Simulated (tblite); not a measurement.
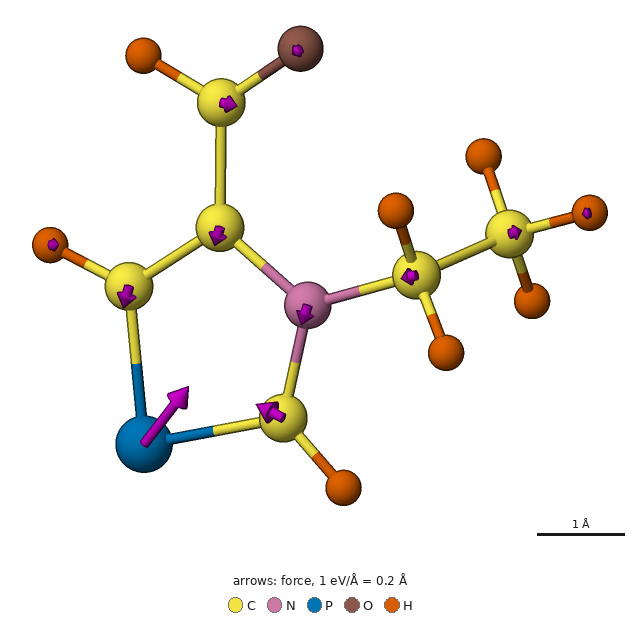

Starting geometry of C₆H₈NOP with the computed forces as purple arrows. The picture is a ball-and-stick view, seen at a tilt.

The calculation used GFN2-xTB geometry optimisation, gas phase in tblite. 

**What follows when this structure is relaxed?**

It isn't relaxed: the largest force vector, on the P atom, is 4.65 eV/Å. The final displacements follow the starting forces only in part (cosine between the two patterns 0.45). The P atom moves most after the best rigid fit: 0.16 Å. Largest moves by element: P 0.16 Å, H 0.14 Å, O 0.08 Å, C 0.08 Å, N 0.04 Å. Among the contacts that change: C–P 1.842 → 1.731 Å, C–N 1.375 → 1.339 Å, C–N 1.479 → 1.445 Å, C–N 1.394 → 1.369 Å. Bond angles that change, for instance: P–C–H 117.6° → 124.4°, C–P–C 82.2° → 87.6°, P–C–H 121.5° → 126.2°. The energy falls by 0.518 eV in 54 geometry steps.
